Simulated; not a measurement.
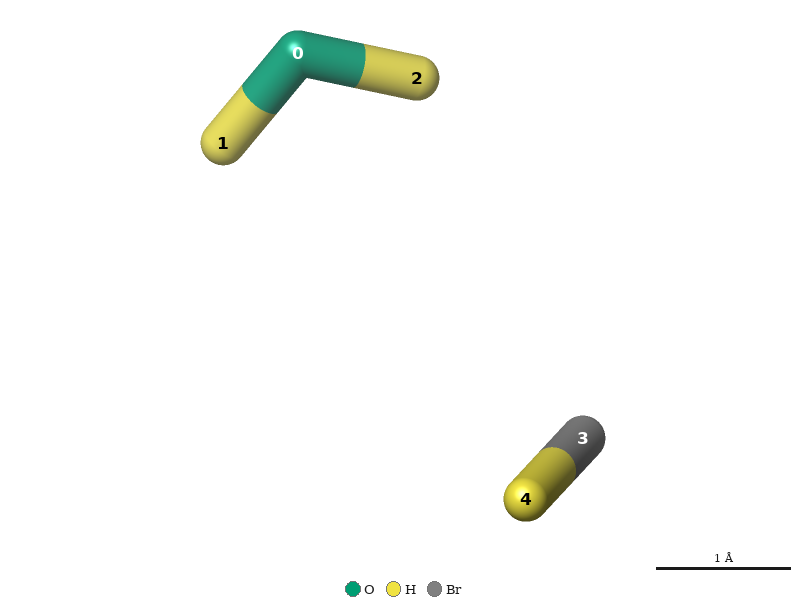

The picture shows the input geometry. Atoms are numbered from 0, in the order of the input.

Input:

```yaml
crystal:
  periodic: [false, false, false]
  atoms:
    - {symbol: O, position_ang: [0.537600, 0.214600, -1.553600]}
    - {symbol: H, position_ang: [-0.306200, 0.669100, -1.511700]}
    - {symbol: H, position_ang: [0.415200, -0.617900, -1.091400]}
    - {symbol: Br, position_ang: [-0.603000, -0.681400, 1.741600]}
    - {symbol: H, position_ang: [-0.043600, 0.415700, 2.415100]}
basis:
  gaussian: {orbitals: def2-SVP}
hamiltonian: {xc: pbe, dispersion: d4}
relax: {f_tol: 0.03, max_steps: 250}
```

Command:

```sh
dft run in.yaml --threads 2 --pin off --events-out ev --progress --plain --max-ram 5222MiB
```

Result (its end):

```
mean field -72119.49652658 eV, -2650.3426130012 hartree, gradient 1.2e-5 eV, S^2 0.000000; 1 other end points of the search recorded, 0 dependent functions left out
the calculation of the forces begins
reference -72119.49655196 eV, -2650.3426139341 hartree; 23, 23 occupied and 38, 38 virtual orbitals, 662 factors
Total energy: -72119.53577329 eV, -2650.3440552913 hartree
Atom 0 at     0.494342     0.347560    -0.732688 Å, force    -0.004349    -0.002677    -0.018108 eV/Å
Atom 1 at    -0.323809     0.672524    -1.157671 Å, force     0.008631    -0.003756     0.008004 eV/Å
Atom 2 at     0.602520    -0.548360    -1.108403 Å, force    -0.001208     0.008782     0.006567 eV/Å
Atom 3 at    -0.700018    -0.450695     2.133727 Å, force     0.001823     0.001785    -0.003240 eV/Å
Atom 4 at    -0.073036    -0.020929     0.865034 Å, force    -0.004897    -0.004134     0.006777 eV/Å
Dipole moment:    -0.007611    -0.036410    -0.803531 e Å
```

Run time: the run behind this (5 atoms in its input) needed 9 s (wall time) on 2 threads of Intel Xeon 6975P-C. The host was shared, and the program was a development build.
